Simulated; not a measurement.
# CH2FP (SMILES [H]/P=C/F): methods side by side

CH2FP has 5 atoms, charge 0, and is taken as a singlet. As SMILES, `[H]/P=C/F`. The coordinates come from a GFN2-xTB relaxation.

```xyz
5

F    -0.4582   -1.5441    0.7059
C    -0.2810   -0.3669    0.0905
P     1.1581    0.4689    0.2459
H    -1.1595   -0.0862   -0.4760
H     0.7407    1.5283   -0.5663
```

Each level gives the energy change with the C2–H4 bond stretched from 1.082 to 1.353 Å (eV). The values are calculated.

```csv
level,kind,program,value (eV),less FCI/STO-3G,CPU time (all runs)
HF/STO-3G (restricted),Hartree–Fock,unnamed code,1.01,+0.37,0.24 s
PBE/STO-3G (restricted),GGA,unnamed code,0.60,-0.04,2.2 s
revPBE/STO-3G (restricted),GGA,unnamed code,0.58,-0.06,2.3 s
r2SCAN/STO-3G (restricted),meta-GGA,unnamed code,0.69,+0.05,5.4 s
PBE0/STO-3G (restricted),global hybrid,unnamed code,0.75,+0.11,2.2 s
HSE06/STO-3G (restricted),range-separated hybrid,unnamed code,0.75,+0.11,2.8 s
wB97M-V/STO-3G (restricted),range-separated hybrid,unnamed code,0.75,+0.11,39 s
B2PLYP/STO-3G (restricted),double hybrid,unnamed code,0.73,+0.09,3.3 s
CCSDT(Q)/STO-3G (restricted),coupled cluster or CI,unnamed code,0.64,0.00,0.94 s
FCI/STO-3G,exact in the basis,unnamed code,0.64,0.00,43 s
```

FCI/STO-3G is exact within its basis and frozen core, so for wave-function methods in that basis the difference is their error; functionals converge differently with the basis, so for them it is only a difference. The first shape isn't each level's own minimum. The values span 0.58 to 1.01 eV. All rows use very small basis sets, so even the best lies far from the true value. Times are those of the runs behind each value, whatever else they computed, on shared processors: orders of magnitude only.

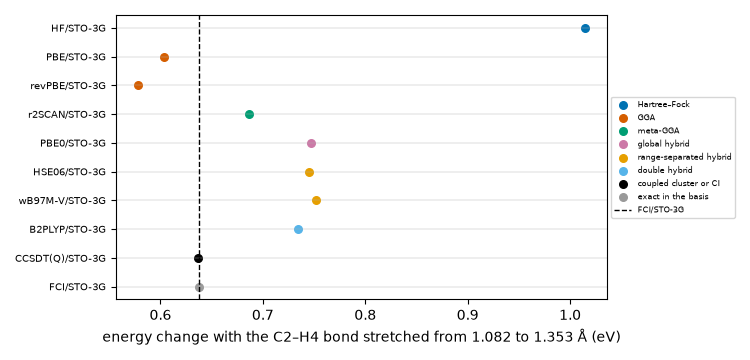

The values of the table, level by level.

Hardware used for the timed run behind this: one thread of Arm Neoverse V1. The host was shared with other jobs. The program was a development build.
